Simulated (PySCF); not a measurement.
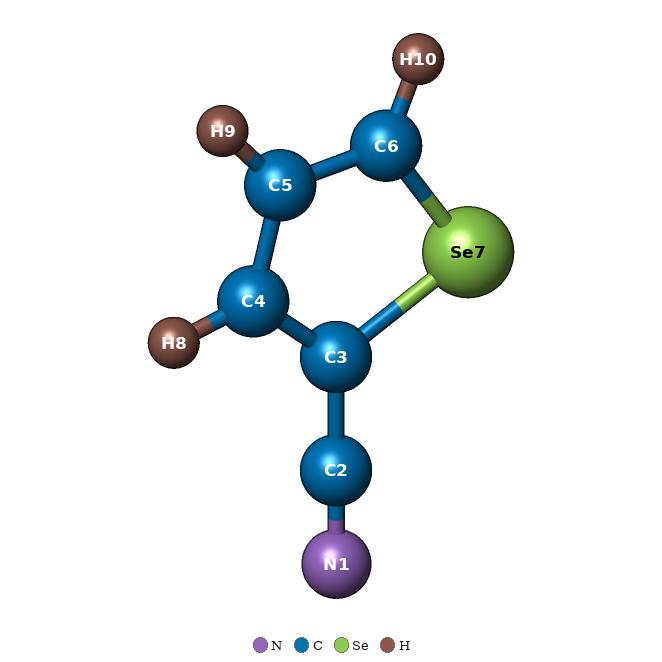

Charge +1, doublet. The geometry was computed by an optimisation with GFN2-xTB. No frequency run is at hand to confirm it as a minimum. Properties computed with UKS B3LYP, def2-TZVP-core on Se, pcH-1 on C H N, non-relativistic (PySCF 2.14.0).

Give the isotropic hyperfine couplings (Fermi-contact term alone) of N1, C2, C3, C4, C5, C6, H8, H9, H10.

| atom | isotope | a_iso (MHz) |
| --- | --- | --- |
| N1 | 14N | 5.4 |
| C2 | 13C | −32.1 |
| C3 | 13C | 41.1 |
| C4 | 13C | −24.6 |
| C5 | 13C | 17.4 |
| C6 | 13C | 12.7 |
| H8 | 1H | 5.7 |
| H9 | 1H | −20.0 |
| H10 | 1H | −17.4 |

The geometry is semi-empirical. Around Se such bond lengths and angles can be off by a tenth of an ångström or more and by several degrees, and values that hang on the shape move with them.

Cost: the PySCF run behind this (10 atoms in its input) took 4.8 min (wall time) on one thread of AMD EPYC, with a peak memory of 1.1 GiB. The host was shared with other jobs, which can slow a run.
